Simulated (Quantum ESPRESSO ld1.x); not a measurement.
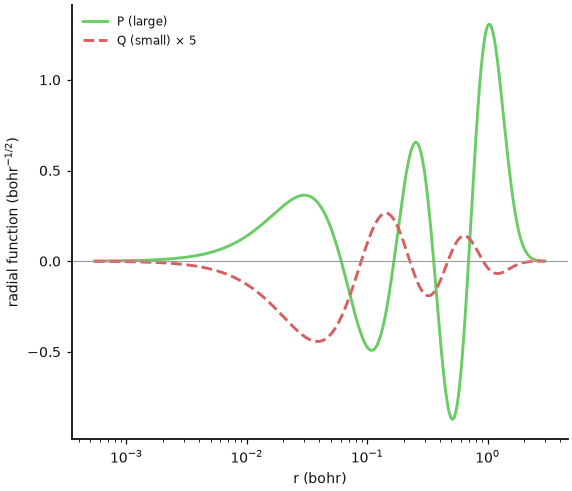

The Np³⁴⁺ ion in the configuration [Xe] 4f3 6s2 (open shells shared over both j by 2j + 1). Method: Dirac Kohn-Sham, PW91, spin-unpolarised, spherical densities, point nucleus; computed with Quantum ESPRESSO ld1.x 7.5.

The plot shows the large and small radial components of the 6p3/2 spinor.

What does the plot show?

The spinor has κ = −2: the large component has l = 1 and 4 radial nodes (r = 0.0607, 0.166, 0.356 and 0.694 bohr), the small one has l = 2. The small component carries 0.092 % of the norm; ⟨r⟩ = 0.986 bohr and the eigenvalue is −705.7 eV.

Time and hardware: the calculation behind this took 1.1 s of wall time on one thread (processor not recorded).
